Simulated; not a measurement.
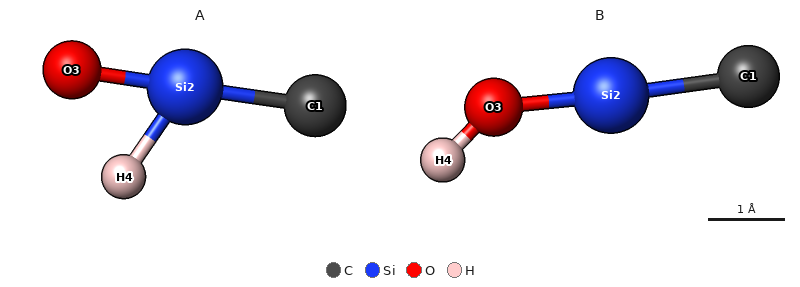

Two geometries of CHOSi (charge +1), drawn at one scale. One is the start of a relaxation, the other its converged end. A ball-and-stick model, seen face on.

The calculation used an electronic-structure code, RKS PBE0-D4/def2-SVP. (no spin polarisation; force threshold 0.02 eV/Å; at most 50 steps)

Q: Which one is relaxed?

A: Structure B is the relaxed one. The run was meant to prepare an end point of a later path (hydrogen shift) calculation, from a guessed geometry; whether the relaxed structure still is that end point isn't judged here. The largest move after the best rigid fit is that of H4, 1.10 Å. By element the largest moves are H 1.10 Å, C 0.59 Å, O 0.57 Å, Si 0.36 Å. Among the contacts that change: Si2–H4 1.440 → 2.400 Å, O3–H4 1.574 → 0.974 Å, C1–Si2 1.755 → 1.852 Å, Si2–O3 1.528 → 1.572 Å. New bonds form, among them: O3–H4 (1.57 → 0.97 Å). Bonds break, among them: Si2–H4 (1.44 → 2.40 Å). The energy falls by 363.4 kJ/mol in 11 accepted moves (12 points after the start). The largest force component goes from 2.3 to 0.01 eV/Å. The line search rejected the trial step at point 4 of the run, counted from 0. The run took 30 s on 1 thread of Arm Neoverse N1, with other jobs on the host, peak memory 0.13 GiB.
